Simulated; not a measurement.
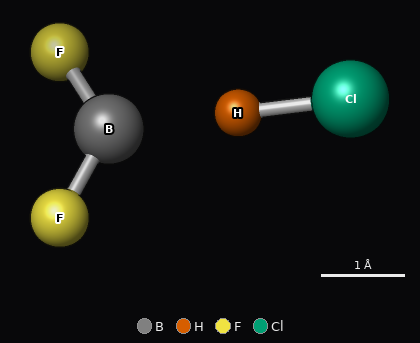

The structure as given in the input (ball-and-stick view, seen at a tilt). Bond lengths as drawn: B–F 1.29 Å and Cl–H 1.41 Å.

**Molecular dynamics, with input and output: BHClF2 (part 1 of 5)**

BHClF2, multiplicity 2, computed with UHF/6-31G*.

It belongs to a series of runs on one base structure; here: dynamics from the highest image of the converged band.

What the program printed:
```
Engine: dft, aarch64-unknown-linux-gnu
Functional definition: HF
  exchange = exact_x
  correlation = 0
650 factors; integrals over basis functions are off by at most 7.7e-4 eV
mean field evaluation 1: about -18600.7657 eV, gradient 2.3e1 eV
mean field evaluation 2: about -18600.8011 eV, gradient 2.3e1 eV
mean field evaluation 4: about -18603.3395 eV, gradient 2.6e0 eV
mean field evaluation 8: about -18603.4209 eV, gradient 1.5e-1 eV
mean field -18603.42139978 eV, -683.6631265899 hartree, gradient 4.5e-5 eV, S^2 0.776107; 0 other end points of the search recorded, 0 dependent functions left out
the calculation of the forces begins
reference -18603.42139978 eV, -683.6631265899 hartree; 21, 20 occupied and 45, 46 virtual orbitals, 650 factors
md step     0: t =     0.00 fs  T =   100.0 K  F+E_penalty+E_count = -18603.42139978 eV  E_kin = 0.038778 eV  conserved = -18603.38262178 eV  (40 SCF iters)
these checks for a lower state are left out or cut short: starts, cluster_reference, orbital_swaps, neighbouring_geometries, increment
650 factors; integrals over basis functions are off by at most 7.7e-4 eV
mean field evaluation 16: about -18603.4213 eV, gradient 6.3e-4 eV
mean field -18603.42130906 eV, -683.6631232562 hartree, gradient 1.1e-5 eV, S^2 0.776784; 0 other end points of the search recorded, 0 dependent functions left out
the calculation of the forces begins
reference -18603.42130906 eV, -683.6631232562 hartree; 21, 20 occupied and 45, 46 virtual orbitals, 650 factors
md step     1: t =     0.50 fs  T =    99.8 K  F+E_penalty+E_count = -18603.42130906 eV  E_kin = 0.038689 eV  conserved = -18603.38262030 eV  (33 SCF iters)
[... from here on the SCF iterations and repeated set-up lines of each step are left out, up to the last step ...]
md step     2: t =     1.00 fs  T =    99.1 K  F+E_penalty+E_count = -18603.42104997 eV  E_kin = 0.038432 eV  conserved = -18603.38261836 eV  (33 SCF iters)
md step     3: t =     1.50 fs  T =    98.1 K  F+E_penalty+E_count = -18603.42064868 eV  E_kin = 0.038033 eV  conserved = -18603.38261586 eV  (33 SCF iters)
md step     4: t =     2.00 fs  T =    96.8 K  F+E_penalty+E_count = -18603.42014021 eV  E_kin = 0.037528 eV  conserved = -18603.38261268 eV  (34 SCF iters)
md step     5: t =     2.50 fs  T =    95.3 K  F+E_penalty+E_count = -18603.41957020 eV  E_kin = 0.036962 eV  conserved = -18603.38260868 eV  (34 SCF iters)
md step     6: t =     3.00 fs  T =    93.9 K  F+E_penalty+E_count = -18603.41899747 eV  E_kin = 0.036394 eV  conserved = -18603.38260357 eV  (33 SCF iters)
md step     7: t =     3.50 fs  T =    92.6 K  F+E_penalty+E_count = -18603.41849819 eV  E_kin = 0.035901 eV  conserved = -18603.38259684 eV  (34 SCF iters)
md step     8: t =     4.00 fs  T =    91.8 K  F+E_penalty+E_count = -18603.41817279 eV  E_kin = 0.035585 eV  conserved = -18603.38258798 eV  (34 SCF iters)
md step     9: t =     4.50 fs  T =    91.8 K  F+E_penalty+E_count = -18603.41815617 eV  E_kin = 0.035580 eV  conserved = -18603.38257597 eV  (33 SCF iters)
md step    10: t =     5.00 fs  T =    93.0 K  F+E_penalty+E_count = -18603.41863415 eV  E_kin = 0.036075 eV  conserved = -18603.38255899 eV  (35 SCF iters)
md step    11: t =     5.50 fs  T =    96.3 K  F+E_penalty+E_count = -18603.41986969 eV  E_kin = 0.037335 eV  conserved = -18603.38253465 eV  (35 SCF iters)
md step    12: t =     6.00 fs  T =   102.5 K  F+E_penalty+E_count = -18603.42224250 eV  E_kin = 0.039743 eV  conserved = -18603.38249923 eV  (35 SCF iters)
md step    13: t =     6.50 fs  T =   113.1 K  F+E_penalty+E_count = -18603.42630938 eV  E_kin = 0.043863 eV  conserved = -18603.38244655 eV  (35 SCF iters)
md step    14: t =     7.00 fs  T =   130.3 K  F+E_penalty+E_count = -18603.43289762 eV  E_kin = 0.050529 eV  conserved = -18603.38236873 eV  (34 SCF iters)
md step    15: t =     7.50 fs  T =   157.3 K  F+E_penalty+E_count = -18603.44323889 eV  E_kin = 0.060985 eV  conserved = -18603.38225363 eV  (34 SCF iters)
md step    16: t =     8.00 fs  T =   198.8 K  F+E_penalty+E_count = -18603.45916235 eV  E_kin = 0.077076 eV  conserved = -18603.38208620 eV  (35 SCF iters)
md step    17: t =     8.50 fs  T =   261.7 K  F+E_penalty+E_count = -18603.48334327 eV  E_kin = 0.101492 eV  conserved = -18603.38185090 eV  (35 SCF iters)
md step    18: t =     9.00 fs  T =   355.9 K  F+E_penalty+E_count = -18603.51956871 eV  E_kin = 0.138026 eV  conserved = -18603.38154269 eV  (40 SCF iters)
md step    19: t =     9.50 fs  T =   494.3 K  F+E_penalty+E_count = -18603.57286484 eV  E_kin = 0.191672 eV  conserved = -18603.38119318 eV  (45 SCF iters)
md step    20: t =    10.00 fs  T =   691.6 K  F+E_penalty+E_count = -18603.64909448 eV  E_kin = 0.268170 eV  conserved = -18603.38092423 eV  (47 SCF iters)
md step    21: t =    10.50 fs  T =   960.0 K  F+E_penalty+E_count = -18603.75326806 eV  E_kin = 0.372252 eV  conserved = -18603.38101610 eV  (132 SCF iters)
md step    22: t =    11.00 fs  T =  1299.0 K  F+E_penalty+E_count = -18603.88562841 eV  E_kin = 0.503709 eV  conserved = -18603.38191981 eV  (65 SCF iters)
md step    23: t =    11.50 fs  T =  1679.4 K  F+E_penalty+E_count = -18604.03536249 eV  E_kin = 0.651257 eV  conserved = -18603.38410585 eV  (60 SCF iters)
md step    24: t =    12.00 fs  T =  2027.9 K  F+E_penalty+E_count = -18604.17413105 eV  E_kin = 0.786397 eV  conserved = -18603.38773356 eV  (60 SCF iters)
md step    25: t =    12.50 fs  T =  2223.5 K  F+E_penalty+E_count = -18604.25445367 eV  E_kin = 0.862241 eV  conserved = -18603.39221231 eV  (58 SCF iters)
md step    26: t =    13.00 fs  T =  2126.6 K  F+E_penalty+E_count = -18604.22024133 eV  E_kin = 0.824655 eV  conserved = -18603.39558677 eV  (58 SCF iters)
md step    27: t =    13.50 fs  T =  1660.5 K  F+E_penalty+E_count = -18604.03821052 eV  E_kin = 0.643911 eV  conserved = -18603.39429956 eV  (55 SCF iters)
md step    28: t =    14.00 fs  T =   937.4 K  F+E_penalty+E_count = -18603.74924599 eV  E_kin = 0.363504 eV  conserved = -18603.38574231 eV  (55 SCF iters)
md step    29: t =    14.50 fs  T =   315.2 K  F+E_penalty+E_count = -18603.49675472 eV  E_kin = 0.122245 eV  conserved = -18603.37450930 eV  (55 SCF iters)
md step    30: t =    15.00 fs  T =   201.2 K  F+E_penalty+E_count = -18603.44998822 eV  E_kin = 0.078005 eV  conserved = -18603.37198326 eV  (44 SCF iters)
md step    31: t =    15.50 fs  T =   682.2 K  F+E_penalty+E_count = -18603.64571246 eV  E_kin = 0.264558 eV  conserved = -18603.38115447 eV  (45 SCF iters)
md step    32: t =    16.00 fs  T =  1435.6 K  F+E_penalty+E_count = -18603.94847389 eV  E_kin = 0.556690 eV  conserved = -18603.39178437 eV  (53 SCF iters)
md step    33: t =    16.50 fs  T =  2046.2 K  F+E_penalty+E_count = -18604.18923531 eV  E_kin = 0.793461 eV  conserved = -18603.39577445 eV  (55 SCF iters)
md step    34: t =    17.00 fs  T =  2304.2 K  F+E_penalty+E_count = -18604.28731533 eV  E_kin = 0.893525 eV  conserved = -18603.39379054 eV  (57 SCF iters)
md step    35: t =    17.50 fs  T =  2226.4 K  F+E_penalty+E_count = -18604.25292251 eV  E_kin = 0.863341 eV  conserved = -18603.38958187 eV  (57 SCF iters)
md step    36: t =    18.00 fs  T =  1935.9 K  F+E_penalty+E_count = -18604.13639506 eV  E_kin = 0.750695 eV  conserved = -18603.38569991 eV  (60 SCF iters)
md step    37: t =    18.50 fs  T =  1561.7 K  F+E_penalty+E_count = -18603.98868852 eV  E_kin = 0.605610 eV  conserved = -18603.38307874 eV  (62 SCF iters)
md step    38: t =    19.00 fs  T =  1194.8 K  F+E_penalty+E_count = -18603.84505439 eV  E_kin = 0.463323 eV  conserved = -18603.38173097 eV  (61 SCF iters)
md step    39: t =    19.50 fs  T =   882.3 K  F+E_penalty+E_count = -18603.72344570 eV  E_kin = 0.342155 eV  conserved = -18603.38129047 eV  (61 SCF iters)
md step    40: t =    20.00 fs  T =   639.3 K  F+E_penalty+E_count = -18603.62924616 eV  E_kin = 0.247911 eV  conserved = -18603.38133478 eV  (53 SCF iters)
md step    41: t =    20.50 fs  T =   463.1 K  F+E_penalty+E_count = -18603.56111913 eV  E_kin = 0.179568 eV  conserved = -18603.38155160 eV  (41 SCF iters)
md step    42: t =    21.00 fs  T =   344.6 K  F+E_penalty+E_count = -18603.51541413 eV  E_kin = 0.133645 eV  conserved = -18603.38176870 eV  (52 SCF iters)
md step    43: t =    21.50 fs  T =   275.2 K  F+E_penalty+E_count = -18603.48863201 eV  E_kin = 0.106721 eV  conserved = -18603.38191075 eV  (42 SCF iters)
md step    44: t =    22.00 fs  T =   249.0 K  F+E_penalty+E_count = -18603.47851028 eV  E_kin = 0.096559 eV  conserved = -18603.38195104 eV  (41 SCF iters)
md step    45: t =    22.50 fs  T =   264.4 K  F+E_penalty+E_count = -18603.48441277 eV  E_kin = 0.102532 eV  conserved = -18603.38188126 eV  (44 SCF iters)
md step    46: t =    23.00 fs  T =   324.3 K  F+E_penalty+E_count = -18603.50745335 eV  E_kin = 0.125751 eV  conserved = -18603.38170225 eV  (43 SCF iters)
md step    47: t =    23.50 fs  T =   436.0 K  F+E_penalty+E_count = -18603.55048765 eV  E_kin = 0.169053 eV  conserved = -18603.38143428 eV  (43 SCF iters)
md step    48: t =    24.00 fs  T =   610.3 K  F+E_penalty+E_count = -18603.61782366 eV  E_kin = 0.236674 eV  conserved = -18603.38114917 eV  (47 SCF iters)
md step    49: t =    24.50 fs  T =   859.2 K  F+E_penalty+E_count = -18603.71419010 eV  E_kin = 0.333169 eV  conserved = -18603.38102127 eV  (60 SCF iters)
md step    50: t =    25.00 fs  T =  1188.5 K  F+E_penalty+E_count = -18603.84224428 eV  E_kin = 0.460876 eV  conserved = -18603.38136855 eV  (58 SCF iters)
md step    51: t =    25.50 fs  T =  1587.1 K  F+E_penalty+E_count = -18603.99807634 eV  E_kin = 0.615462 eV  conserved = -18603.38261420 eV  (60 SCF iters)
md step    52: t =    26.00 fs  T =  2011.8 K  F+E_penalty+E_count = -18604.16527924 eV  E_kin = 0.780153 eV  conserved = -18603.38512659 eV  (76 SCF iters)
md step    53: t =    26.50 fs  T =  2375.1 K  F+E_penalty+E_count = -18604.30997906 eV  E_kin = 0.921016 eV  conserved = -18603.38896323 eV  (57 SCF iters)
md step    54: t =    27.00 fs  T =  2547.0 K  F+E_penalty+E_count = -18604.38112253 eV  E_kin = 0.987689 eV  conserved = -18603.39343315 eV  (55 SCF iters)
md step    55: t =    27.50 fs  T =  2390.1 K  F+E_penalty+E_count = -18604.32318664 eV  E_kin = 0.926827 eV  conserved = -18603.39635964 eV  (55 SCF iters)
md step    56: t =    28.00 fs  T =  1849.2 K  F+E_penalty+E_count = -18604.11102466 eV  E_kin = 0.717088 eV  conserved = -18603.39393651 eV  (57 SCF iters)
md step    57: t =    28.50 fs  T =  1081.9 K  F+E_penalty+E_count = -18603.80356320 eV  E_kin = 0.419536 eV  conserved = -18603.38402709 eV  (79 SCF iters)
md step    58: t =    29.00 fs  T =   490.9 K  F+E_penalty+E_count = -18603.56322165 eV  E_kin = 0.190356 eV  conserved = -18603.37286573 eV  (50 SCF iters)
md step    59: t =    29.50 fs  T =   475.2 K  F+E_penalty+E_count = -18603.55660996 eV  E_kin = 0.184283 eV  conserved = -18603.37232666 eV  (48 SCF iters)
md step    60: t =    30.00 fs  T =  1053.5 K  F+E_penalty+E_count = -18603.79157043 eV  E_kin = 0.408524 eV  conserved = -18603.38304676 eV  (60 SCF iters)
md step    61: t =    30.50 fs  T =  1844.7 K  F+E_penalty+E_count = -18604.10872370 eV  E_kin = 0.715331 eV  conserved = -18603.39339220 eV  (79 SCF iters)
md step    62: t =    31.00 fs  T =  2434.0 K  F+E_penalty+E_count = -18604.34025631 eV  E_kin = 0.943861 eV  conserved = -18603.39639532 eV  (77 SCF iters)
md step    63: t =    31.50 fs  T =  2643.0 K  F+E_penalty+E_count = -18604.41870715 eV  E_kin = 1.024907 eV  conserved = -18603.39380009 eV  (57 SCF iters)
md step    64: t =    32.00 fs  T =  2512.9 K  F+E_penalty+E_count = -18604.36390626 eV  E_kin = 0.974451 eV  conserved = -18603.38945502 eV  (56 SCF iters)
md step    65: t =    32.50 fs  T =  2176.0 K  F+E_penalty+E_count = -18604.22946209 eV  E_kin = 0.843822 eV  conserved = -18603.38563987 eV  (64 SCF iters)
md step    66: t =    33.00 fs  T =  1762.6 K  F+E_penalty+E_count = -18604.06657291 eV  E_kin = 0.683494 eV  conserved = -18603.38307874 eV  (59 SCF iters)
md step    67: t =    33.50 fs  T =  1363.9 K  F+E_penalty+E_count = -18603.91060264 eV  E_kin = 0.528883 eV  conserved = -18603.38171949 eV  (57 SCF iters)
md step    68: t =    34.00 fs  T =  1029.4 K  F+E_penalty+E_count = -18603.78041134 eV  E_kin = 0.399192 eV  conserved = -18603.38121925 eV  (177 SCF iters)
md step    69: t =    34.50 fs  T =   777.8 K  F+E_penalty+E_count = -18603.68281050 eV  E_kin = 0.301626 eV  conserved = -18603.38118401 eV  (57 SCF iters)
md step    70: t =    35.00 fs  T =   610.6 K  F+E_penalty+E_count = -18603.61806718 eV  E_kin = 0.236767 eV  conserved = -18603.38130010 eV  (55 SCF iters)
md step    71: t =    35.50 fs  T =   523.5 K  F+E_penalty+E_count = -18603.58436545 eV  E_kin = 0.202988 eV  conserved = -18603.38137723 eV  (53 SCF iters)
md step    72: t =    36.00 fs  T =   513.7 K  F+E_penalty+E_count = -18603.58054802 eV  E_kin = 0.199215 eV  conserved = -18603.38133280 eV  (53 SCF iters)
md step    73: t =    36.50 fs  T =   583.2 K  F+E_penalty+E_count = -18603.60732268 eV  E_kin = 0.226154 eV  conserved = -18603.38116850 eV  (53 SCF iters)
md step    74: t =    37.00 fs  T =   738.2 K  F+E_penalty+E_count = -18603.66724315 eV  E_kin = 0.286273 eV  conserved = -18603.38097057 eV  (57 SCF iters)
md step    75: t =    37.50 fs  T =   986.5 K  F+E_penalty+E_count = -18603.76345886 eV  E_kin = 0.382529 eV  conserved = -18603.38093031 eV  (55 SCF iters)
md step    76: t =    38.00 fs  T =  1329.7 K  F+E_penalty+E_count = -18603.89696063 eV  E_kin = 0.515612 eV  conserved = -18603.38134838 eV  (59 SCF iters)
md step    77: t =    38.50 fs  T =  1752.8 K  F+E_penalty+E_count = -18604.06228086 eV  E_kin = 0.679701 eV  conserved = -18603.38257998 eV  (59 SCF iters)
md step    78: t =    39.00 fs  T =  2211.3 K  F+E_penalty+E_count = -18604.24243003 eV  E_kin = 0.857499 eV  conserved = -18603.38493101 eV  (58 SCF iters)
md step    79: t =    39.50 fs  T =  2620.6 K  F+E_penalty+E_count = -18604.40473909 eV  E_kin = 1.016229 eV  conserved = -18603.38851000 eV  (58 SCF iters)
md step    80: t =    40.00 fs  T =  2855.9 K  F+E_penalty+E_count = -18604.50036190 eV  E_kin = 1.107480 eV  conserved = -18603.39288205 eV  (81 SCF iters)
md step    81: t =    40.50 fs  T =  2777.1 K  F+E_penalty+E_count = -18604.47321618 eV  E_kin = 1.076885 eV  conserved = -18603.39633086 eV  (79 SCF iters)
md step    82: t =    41.00 fs  T =  2303.2 K  F+E_penalty+E_count = -18604.28848529 eV  E_kin = 0.893152 eV  conserved = -18603.39533299 eV  (55 SCF iters)
md step    83: t =    41.50 fs  T =  1539.8 K  F+E_penalty+E_count = -18603.98390975 eV  E_kin = 0.597117 eV  conserved = -18603.38679308 eV  (81 SCF iters)
md step    84: t =    42.00 fs  T =   851.5 K  F+E_penalty+E_count = -18603.70487631 eV  E_kin = 0.330197 eV  conserved = -18603.37467887 eV  (83 SCF iters)
md step    85: t =    42.50 fs  T =   680.4 K  F+E_penalty+E_count = -18603.63483580 eV  E_kin = 0.263845 eV  conserved = -18603.37099125 eV  (76 SCF iters)
md step    86: t =    43.00 fs  T =  1153.5 K  F+E_penalty+E_count = -18603.82742328 eV  E_kin = 0.447295 eV  conserved = -18603.38012863 eV  (75 SCF iters)
md step    87: t =    43.50 fs  T =  1950.8 K  F+E_penalty+E_count = -18604.14817051 eV  E_kin = 0.756471 eV  conserved = -18603.39169973 eV  (55 SCF iters)
md step    88: t =    44.00 fs  T =  2624.7 K  F+E_penalty+E_count = -18604.41434887 eV  E_kin = 1.017818 eV  conserved = -18603.39653078 eV  (81 SCF iters)
md step    89: t =    44.50 fs  T =  2931.2 K  F+E_penalty+E_count = -18604.53157966 eV  E_kin = 1.136647 eV  conserved = -18603.39493269 eV  (80 SCF iters)
md step    90: t =    45.00 fs  T =  2868.2 K  F+E_penalty+E_count = -18604.50303301 eV  E_kin = 1.112217 eV  conserved = -18603.39081557 eV  (58 SCF iters)
md step    91: t =    45.50 fs  T =  2554.7 K  F+E_penalty+E_count = -18604.37749668 eV  E_kin = 0.990646 eV  conserved = -18603.38685034 eV  (82 SCF iters)
md step    92: t =    46.00 fs  T =  2125.3 K  F+E_penalty+E_count = -18604.20811867 eV  E_kin = 0.824144 eV  conserved = -18603.38397433 eV  (63 SCF iters)
md step    93: t =    46.50 fs  T =  1684.5 K  F+E_penalty+E_count = -18604.03544542 eV  E_kin = 0.653227 eV  conserved = -18603.38221883 eV  (62 SCF iters)
md step    94: t =    47.00 fs  T =  1298.8 K  F+E_penalty+E_count = -18603.88495945 eV  E_kin = 0.503648 eV  conserved = -18603.38131112 eV  (58 SCF iters)
md step    95: t =    47.50 fs  T =  1003.8 K  F+E_penalty+E_count = -18603.77017948 eV  E_kin = 0.389249 eV  conserved = -18603.38093011 eV  (55 SCF iters)
md step    96: t =    48.00 fs  T =   815.4 K  F+E_penalty+E_count = -18603.69700697 eV  E_kin = 0.316202 eV  conserved = -18603.38080454 eV  (53 SCF iters)
md step    97: t =    48.50 fs  T =   739.6 K  F+E_penalty+E_count = -18603.66754338 eV  E_kin = 0.286786 eV  conserved = -18603.38075783 eV  (51 SCF iters)
md step    98: t =    49.00 fs  T =   778.5 K  F+E_penalty+E_count = -18603.68260624 eV  E_kin = 0.301880 eV  conserved = -18603.38072616 eV  (51 SCF iters)
md step    99: t =    49.50 fs  T =   933.2 K  F+E_penalty+E_count = -18603.74264527 eV  E_kin = 0.361885 eV  conserved = -18603.38076030 eV  (52 SCF iters)
md step   100: t =    50.00 fs  T =  1201.7 K  F+E_penalty+E_count = -18603.84702363 eV  E_kin = 0.466009 eV  conserved = -18603.38101475 eV  (52 SCF iters)
md step   101: t =    50.50 fs  T =  1573.3 K  F+E_penalty+E_count = -18603.99181465 eV  E_kin = 0.610093 eV  conserved = -18603.38172191 eV  (59 SCF iters)
md step   102: t =    51.00 fs  T =  2020.0 K  F+E_penalty+E_count = -18604.16648760 eV  E_kin = 0.783333 eV  conserved = -18603.38315427 eV  (59 SCF iters)
md step   103: t =    51.50 fs  T =  2487.3 K  F+E_penalty+E_count = -18604.35009937 eV  E_kin = 0.964526 eV  conserved = -18603.38557367 eV  (58 SCF iters)
md step   104: t =    52.00 fs  T =  2885.4 K  F+E_penalty+E_count = -18604.50801019 eV  E_kin = 1.118917 eV  conserved = -18603.38909284 eV  (84 SCF iters)
md step   105: t =    52.50 fs  T =  3090.4 K  F+E_penalty+E_count = -18604.59167197 eV  E_kin = 1.198404 eV  conserved = -18603.39326822 eV  (58 SCF iters)
md step   106: t =    53.00 fs  T =  2969.7 K  F+E_penalty+E_count = -18604.54789348 eV  E_kin = 1.151576 eV  conserved = -18603.39631793 eV  (83 SCF iters)
md step   107: t =    53.50 fs  T =  2458.5 K  F+E_penalty+E_count = -18604.34806819 eV  E_kin = 0.953356 eV  conserved = -18603.39471189 eV  (87 SCF iters)
md step   108: t =    54.00 fs  T =  1684.0 K  F+E_penalty+E_count = -18604.03874773 eV  E_kin = 0.653015 eV  conserved = -18603.38573269 eV  (93 SCF iters)
md step   109: t =    54.50 fs  T =  1022.6 K  F+E_penalty+E_count = -18603.77057559 eV  E_kin = 0.396536 eV  conserved = -18603.37403964 eV  (99 SCF iters)
md step   110: t =    55.00 fs  T =   898.5 K  F+E_penalty+E_count = -18603.71982844 eV  E_kin = 0.348415 eV  conserved = -18603.37141309 eV  (87 SCF iters)
md step   111: t =    55.50 fs  T =  1402.2 K  F+E_penalty+E_count = -18603.92472248 eV  E_kin = 0.543761 eV  conserved = -18603.38096137 eV  (87 SCF iters)
md step   112: t =    56.00 fs  T =  2197.5 K  F+E_penalty+E_count = -18604.24421807 eV  E_kin = 0.852164 eV  conserved = -18603.39205417 eV  (88 SCF iters)
md step   113: t =    56.50 fs  T =  2850.5 K  F+E_penalty+E_count = -18604.50172101 eV  E_kin = 1.105360 eV  conserved = -18603.39636105 eV  (88 SCF iters)
md step   114: t =    57.00 fs  T =  3136.2 K  F+E_penalty+E_count = -18604.61075313 eV  E_kin = 1.216137 eV  conserved = -18603.39461583 eV  (83 SCF iters)
md step   115: t =    57.50 fs  T =  3060.6 K  F+E_penalty+E_count = -18604.57745796 eV  E_kin = 1.186846 eV  conserved = -18603.39061172 eV  (85 SCF iters)
md step   116: t =    58.00 fs  T =  2740.9 K  F+E_penalty+E_count = -18604.44969083 eV  E_kin = 1.062874 eV  conserved = -18603.38681720 eV  (88 SCF iters)
md step   117: t =    58.50 fs  T =  2306.9 K  F+E_penalty+E_count = -18604.27864187 eV  E_kin = 0.894589 eV  conserved = -18603.38405330 eV  (56 SCF iters)
md step   118: t =    59.00 fs  T =  1860.2 K  F+E_penalty+E_count = -18604.10367980 eV  E_kin = 0.721367 eV  conserved = -18603.38231304 eV  (85 SCF iters)
md step   119: t =    59.50 fs  T =  1467.7 K  F+E_penalty+E_count = -18603.95047672 eV  E_kin = 0.569139 eV  conserved = -18603.38133736 eV  (62 SCF iters)
md step   120: t =    60.00 fs  T =  1168.2 K  F+E_penalty+E_count = -18603.83386980 eV  E_kin = 0.453017 eV  conserved = -18603.38085237 eV  (207 SCF iters)
md step   121: t =    60.50 fs  T =   982.1 K  F+E_penalty+E_count = -18603.76149525 eV  E_kin = 0.380853 eV  conserved = -18603.38064273 eV  (78 SCF iters)
md step   122: t =    61.00 fs  T =   918.6 K  F+E_penalty+E_count = -18603.73678867 eV  E_kin = 0.356213 eV  conserved = -18603.38057609 eV  (80 SCF iters)
```

The run behind this (5 atoms in its input) took 4.2 min (wall time) on one thread of Arm Neoverse V2, with a peak memory of 0.15 GiB. Launch command: `dft run input.yaml --threads 1 --pin off --max-ram 2048MiB --backend cpu --events-out ev --progress --plain --runs-dir out`. The host was shared, and the program was a development build.
